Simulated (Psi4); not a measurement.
# C2H5O− (SMILES [CH2-]OC) at 3 levels

We compute a comparison of 3 runs (HF/STO-3G, r2SCAN/pcseg-1, r2SCAN/6-311G(2df,2pd)) of C2H5O−. 

The results are computed with Psi4 1.11.

1 further run of the same task is left out (it didn't finish).

## 1. The structure to begin with

The species is C2H5O− (8 atoms), meant as a singlet with charge -1. As SMILES, `[CH2-]OC`. The coordinates come from a GFN2-xTB relaxation. This is one conformer, not always the lowest.

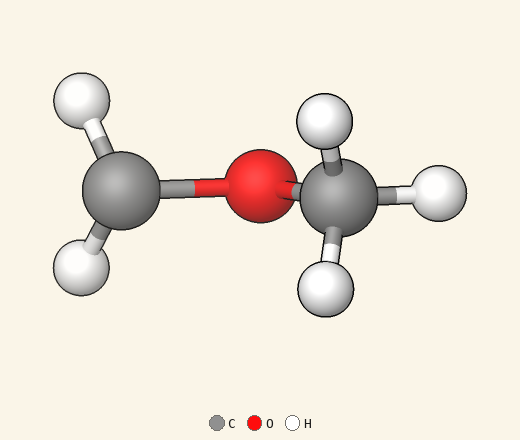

Viewed from a chosen angle; carbon grey, oxygen red, hydrogen white.

## 2. Energy and forces at HF/STO-3G (run 1)

Contents of calc.dat:

```
memory 1600 MB

molecule {
  -1 1
  C
  O 1 1.534294
  C 2 1.368736 1 109.93552
  H 1 1.13611 2 101.86134 3 -127.56658
  H 1 1.136231 4 102.35985 2 105.15447
  H 3 1.108714 2 112.83427 1 -59.87116
  H 3 1.105222 6 107.84945 2 120.1283
  H 3 1.109575 7 107.80004 6 -114.65486
  units angstrom
  symmetry c1
}

set reference rhf
set puream true
set e_convergence 1e-09
set d_convergence 1e-08
set scf_type pk

energy_value = gradient('hf/STO-3G')
```

Run with:

```sh
$ psi4 -n 1 calc.dat calc.out
```

calc.out:

```text
[...]
  Running in c1 symmetry.
[...]
  Nuclear repulsion =   75.015737445972348
[...]
  Multiplicity = 1
[...]
  Nalpha       = 13
  Nbeta        = 13
[...]
    Number of basis functions: 20
[...]
   @RHF iter   1:  -151.21236010312688   -2.46656e+00   1.39074e-02 DIIS/ADIIS
[...]
   @RHF iter  10:  -151.27603749179983   -1.47793e-12   8.70157e-09 DIIS
[...]
    Orbital Energies [Eh]
    ---------------------
    Doubly Occupied:
       1A    -19.907185     2A    -10.852659     3A    -10.534242
       4A     -0.980580     5A     -0.634010     6A     -0.461920
       7A     -0.337343     8A     -0.333153     9A     -0.206185
      10A     -0.156149    11A     -0.097148    12A     -0.019615
      13A      0.116856
[...]
  @RHF Final Energy:  -151.27603749179983
   => Energetics <=
    Nuclear Repulsion Energy =             75.0157374459723485
    One-Electron Energy =                -363.7768820647975190
    Two-Electron Energy =                 137.4851071270253158
    Total Energy =                       -151.2760374917998263
[...]
  -Total Gradient:
     Atom            X                  Y                   Z
    ------   -----------------  -----------------  -----------------
       1       -0.000079346403     0.005394350674    -0.007588467476
       2        0.000096222372    -0.061669479137     0.041720030504
       3       -0.000480305220     0.042376168595    -0.006789850507
       4        0.012684822708     0.001463967191    -0.008607876131
       5       -0.012717367714     0.001325525986    -0.008644146141
       6       -0.005900734339     0.002468582545    -0.006283999128
       7       -0.000044340286     0.006475136871     0.002422336439
       8        0.006441048883     0.002165747274    -0.006228027560
[...]
```

It took 1.8 s on 1 thread of AMD EPYC 7B13 (Zen 3), shared host; peak memory 0.34 GiB.

## 3. Energy and gradient at r2SCAN/pcseg-1 (run 2)

Contents of job.dat:

```
memory 1600 MB

molecule geom {
  -1 1
  C
  O 1 1.534294
  C 2 1.368736 1 109.93552
  H 1 1.13611 2 101.86134 3 -127.56658
  H 1 1.136231 4 102.35985 2 105.15447
  H 3 1.108714 2 112.83427 1 -59.87116
  H 3 1.105222 6 107.84945 2 120.1283
  H 3 1.109575 7 107.80004 6 -114.65486
  units angstrom
  symmetry c1
}

set globals {
  puream true
  e_convergence 1e-09
  d_convergence 1e-08
  scf_type pk
  dft_radial_points 99
  dft_spherical_points 590
}

e_tot, wfn = gradient('r2scan/pcseg-1', return_wfn=True)
oeprop(wfn, 'LOWDIN_CHARGES', 'MULLIKEN_CHARGES', 'DIPOLE', title='R2SCAN')
```

Run with:

```sh
$ psi4 job.dat job.out -n 1
```

job.out:

```text
[...]
  Running in c1 symmetry.
[...]
  Nuclear repulsion =   75.015737445972348
[...]
  Multiplicity = 1
[...]
  Nalpha       = 13
  Nbeta        = 13
[...]
    Number of basis functions: 67
[...]
   @RKS iter   1:  -153.77697985601628   -2.10337e-01   1.29553e-02 ADIIS/DIIS
[...]
   @RKS iter  12:  -154.21139753335802   -1.79057e-12   5.47474e-09 DIIS
[...]
  @RKS Final Energy:  -154.21139753335802
   => Energetics <=
    Nuclear Repulsion Energy =             75.0157374459723485
    One-Electron Energy =                -363.6054240402855839
    Two-Electron Energy =                 155.7326223541273862
    DFT Exchange-Correlation Energy =     -21.3543332931722105
    Empirical Dispersion Energy =           0.0000000000000000
    VV10 Nonlocal Energy =                  0.0000000000000000
    Total Energy =                       -154.2113975333580242
[...]
  -Total Gradient:
     Atom            X                  Y                   Z
    ------   -----------------  -----------------  -----------------
       1       -0.000060000218    -0.001950994102    -0.001228072421
       2        0.000137089702    -0.011960641245     0.007050997415
       3       -0.000279360390     0.002144307997     0.000757713401
       4        0.005588462300     0.002318721507    -0.002331201704
       5       -0.005609486576     0.002221231876    -0.002354421717
       6        0.001862893588     0.004154587992     0.001795621832
       7        0.000014446029    -0.000749171838    -0.005301639728
       8       -0.001653865146     0.004008251406     0.001703419445
[...]
```

Wall time 36 s (1 thread of AMD EPYC 7B13 (Zen 3), shared host); peak memory 1.2 GiB.

## 4. A single-point energy at r2SCAN/6-311G(2df,2pd) (density fitting) (run 3)

Contents of calc.inp:

```
memory 1600 mb

molecule geom {
  -1 1
  C
  O 1 1.534294
  C 2 1.368736 1 109.93552
  H 1 1.13611 2 101.86134 3 -127.56658
  H 1 1.136231 4 102.35985 2 105.15447
  H 3 1.108714 2 112.83427 1 -59.87116
  H 3 1.105222 6 107.84945 2 120.1283
  H 3 1.109575 7 107.80004 6 -114.65486
  symmetry c1
  no_reorient
  no_com
}

set basis 6-311G(2df,2pd)
set reference rks
set scf_type mem_df
set s_orthogonalization partialcholesky
set guess modhuckel
set maxiter 60

e = energy('r2scan')
print_variables()
```

Run with:

```sh
$ psi4 -n 1 calc.inp calc.out
```

calc.out:

```text
[...]
  Running in c1 symmetry.
[...]
  Nuclear repulsion =   75.015737445972348
[...]
  Multiplicity = 1
[...]
  Nalpha       = 13
  Nbeta        = 13
[...]
    Number of basis functions: 160
[...]
   @DF-RKS iter   1:  -153.39892504033003   -1.53399e+02   1.01081e-02 DIIS/ADIIS
[...]
   @DF-RKS iter  10:  -154.29583802747186   -2.38965e-08   2.73026e-07 DIIS
[...]
  @DF-RKS Final Energy:  -154.29583802747186
   => Energetics <=
    Nuclear Repulsion Energy =             75.0157374459723485
    One-Electron Energy =                -363.7825349216050199
    Two-Electron Energy =                 155.8575162445554270
    DFT Exchange-Correlation Energy =     -21.3865567963946326
    Empirical Dispersion Energy =           0.0000000000000000
    VV10 Nonlocal Energy =                  0.0000000000000000
    Total Energy =                       -154.2958380274718593
[...]
 Multipole Moments:
 ------------------------------------------------------------------------------------
     Multipole            Electronic (a.u.)      Nuclear  (a.u.)        Total (a.u.)
 ------------------------------------------------------------------------------------
 L = 1.  Multiply by 2.5417464519 to convert [e a0] to [Debye]
 Dipole X            :          0.0024466           -0.0059992           -0.0035526
 Dipole Y            :          1.1321747           -1.4259947           -0.2938200
 Dipole Z            :          1.4143291           -0.0689220            1.3454072
 Magnitude           :                                                    1.3771214
[...]
```

Run time: 26 s. Hardware: 1 thread of AMD EPYC 7B13 (Zen 3), shared host; peak memory 1.1 GiB.

## 5. The series

```tsv
run	level	integration grid	task	energy (Eh)	HOMO energy (eV)	LUMO energy (eV)	HOMO–LUMO gap (eV)	wall time
1	HF/STO-3G	–	gradient	-151.276037	3.18	23.62	20.44	1.8 s
2	r2SCAN/pcseg-1	99 radial × 590 angular	gradient	-154.211398	2.87	6.42	3.55	36 s
3	r2SCAN/6-311G(2df,2pd) (density fitting)	75 radial × 302 angular	energy	-154.295838	2.79	6.17	3.39	26 s
```

## 6. Results

```
                                                    quantity          value
                                         run 3: total energy  -154.29584 Eh
                                          run 3: HOMO energy        2.79 eV
                                          run 3: LUMO energy        6.17 eV
run 3: HOMO–LUMO gap (to an unbound level, set by the basis)        3.39 eV
```

What this shows: The HOMO–LUMO gap runs from 3.39 eV (r2SCAN/6-311G(2df,2pd)) to 20.44 eV (HF/STO-3G). The two ends differ in method and basis. The empty levels of an anion lie above zero and hang on the basis. In runs 1, 2, 3 the HOMO lies above zero, so the outermost electron may be held by the basis alone. In run 1 the basis is minimal, so the values are rough. All runs together took 64 s, the longest 36 s.
